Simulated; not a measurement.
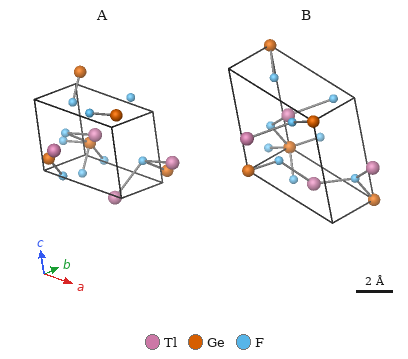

Two geometries of solid Tl2GeF4 (built on the Al2ZnS4-82 type type), drawn at one scale. One is the start of a relaxation, the other its converged end. A ball-and-stick model of the cell of the calculation, reduced to other axes, seen slightly off an axis. Lengths and directions refer to the drawn axes.

The calculation used DFT, PBEsol, plane waves, PAW. Settings: plane-wave cutoff 420 eV; k-point mesh 4 × 4 × 4; occupations fermi dirac; smearing width 0.05 eV; no spin polarisation; cell and atoms relaxed; force threshold 0.01 eV/Å; at most 120 steps.

Question: Which geometry has the lower energy?

Answer: Structure A is the relaxed one. Case: shaken. After 59 accepted moves (68 points after the start) the energy has fallen by 2.011 eV per cell of the calculation. The largest force component goes from 1.7 to 0.0019 eV/Å. Pressure: 1.08 GPa at the start and 0.01 GPa at the end. The line search rejected the trial steps at points 37, 45, 62 of the run, counted from 0. At 6 points the geometry stayed and the basis and grid were re-selected for the new cell (energy shift of 20.8 meV per cell of the calculation at most each time). The largest move relative to the cell is that of a Tl atom, 1.37 Å along [1 −1 −2]. Largest moves by element: Tl 1.37 Å, F 1.33 Å, Ge 0.73 Å. The drawn cell changes as follows: a 5.806 → 4.842 Å (−16.6 %), b 5.957 → 5.847 Å (−1.8 %), c 7.143 → 5.949 Å (−16.7 %), α 113.2° → 126.8°, β 113.1° → 95.1°, γ 91.1° → 87.3°; the volume changes by −34.3 %. Some distances before and after: F–Tl 4.209 → 2.533 Å, F–Tl 2.652 → 3.255 Å, F–Ge 2.313 → 1.844 Å, F–Tl 2.754 → 3.135 Å. Bond angles that change, for instance: F–Ge–F 123.2° → 161.0°, F–Ge–F 112.6° → 81.2°, F–Ge–F 109.3° → 84.8°. The space group stays P1 (No. 1).

Timing: the PBEsol relaxation behind this (7 atoms in its input) needed 7.2 min (wall time) on 4 threads of Arm Neoverse V1, with a peak memory of 0.81 GiB. The command was `dft run input.yaml --threads 4 --pin off --max-ram 4608MiB --backend cpu --events-out ev --progress --plain --runs-dir out`. The host was shared, so the time is rough. The program was a development build.
